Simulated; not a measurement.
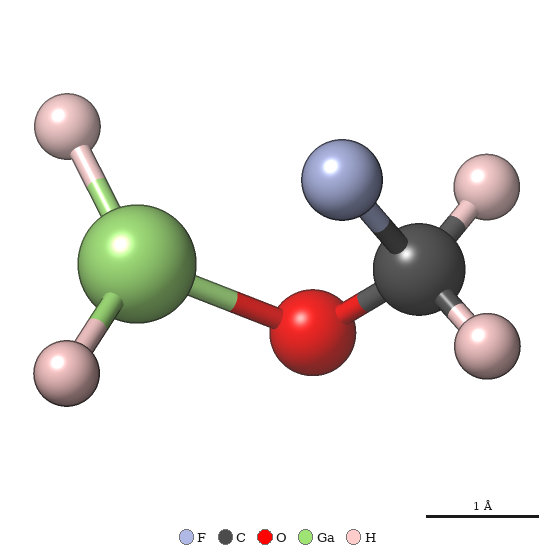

The picture shows the input geometry.

Input:

```yaml
crystal:
  periodic: [false, false, false]
  atoms:
    - {symbol: F, position_ang: [0.195446, 1.102167, -0.582553]}
    - {symbol: C, position_ang: [-1.069911, 0.399022, -0.263044]}
    - {symbol: O, position_ang: [-0.717207, -0.724570, 0.349969]}
    - {symbol: Ga, position_ang: [1.150846, -0.643837, 0.397290]}
    - {symbol: H, position_ang: [-1.610093, 1.122173, 0.360457]}
    - {symbol: H, position_ang: [-1.541075, 0.267423, -1.244923]}
    - {symbol: H, position_ang: [1.736231, -0.094429, 1.733119]}
    - {symbol: H, position_ang: [1.855772, -1.427960, -0.750305]}
basis:
  gaussian: {orbitals: "6-31G*"}
hamiltonian: {xc: {name: revPBE}, dispersion: d3bjatm}
md: {timestep: 1 fs, n_steps: 20, ensemble: nvt_nose_hoover, temperature: 500, initial_velocities: maxwell_boltzmann, seed: 93}
```

Command:

```sh
dft run in.yaml --threads 2 --pin off --events-out ev --progress --plain --max-ram 4352MiB
```

What the program printed (its end):

```
mean field -58230.61388456 eV, -2139.9355901298 hartree, gradient 2.3e-5 eV, S^2 0.000000; 1 other end points of the search recorded, 0 dependent functions left out
the calculation of the forces begins
reference -58230.61394706 eV, -2139.9355924266 hartree; 29, 29 occupied and 59, 59 virtual orbitals, 1002 factors
md step    20: t =    20.00 fs  T =   327.8 K  F+E_penalty+E_count = -58230.90079956 eV  E_kin = 0.254255 eV  conserved = -58230.64956474 eV  (29 SCF iters, 3 dispersion substeps)
Total energy: -58230.90086206 eV, -2139.9461363583 hartree
Atom 0 at     0.159016     1.144037    -0.688957 Å, force     0.151621    -0.189862     0.431207 eV/Å
Atom 1 at    -1.091415     0.436450    -0.185222 Å, force    -0.327366    -0.307983    -2.806488 eV/Å
Atom 2 at    -0.710117    -0.744447     0.295938 Å, force    -0.192806    -0.503528     0.307256 eV/Å
Atom 3 at     1.161166    -0.655808     0.419970 Å, force     0.545820    -0.231515    -0.633226 eV/Å
Atom 4 at    -1.483910     1.140579     0.523576 Å, force    -0.544180     0.706626     0.772257 eV/Å
Atom 5 at    -1.721621     0.366076    -1.168995 Å, force     0.615917     0.150701     1.429428 eV/Å
Atom 6 at     1.687575    -0.504158     1.870107 Å, force     0.046207     0.273911     0.448735 eV/Å
Atom 7 at     2.075310    -1.226926    -0.759383 Å, force    -0.295213     0.101649     0.050830 eV/Å
Dipole moment:    -0.065965     0.134165     0.040274 e Å
```

The calculation finished and met its thresholds.

Time and hardware: the run behind this (8 atoms in its input) took 33 s (wall time) on 2 threads of Arm Neoverse V1. The host was shared, so the time is rough. The program was a development build.
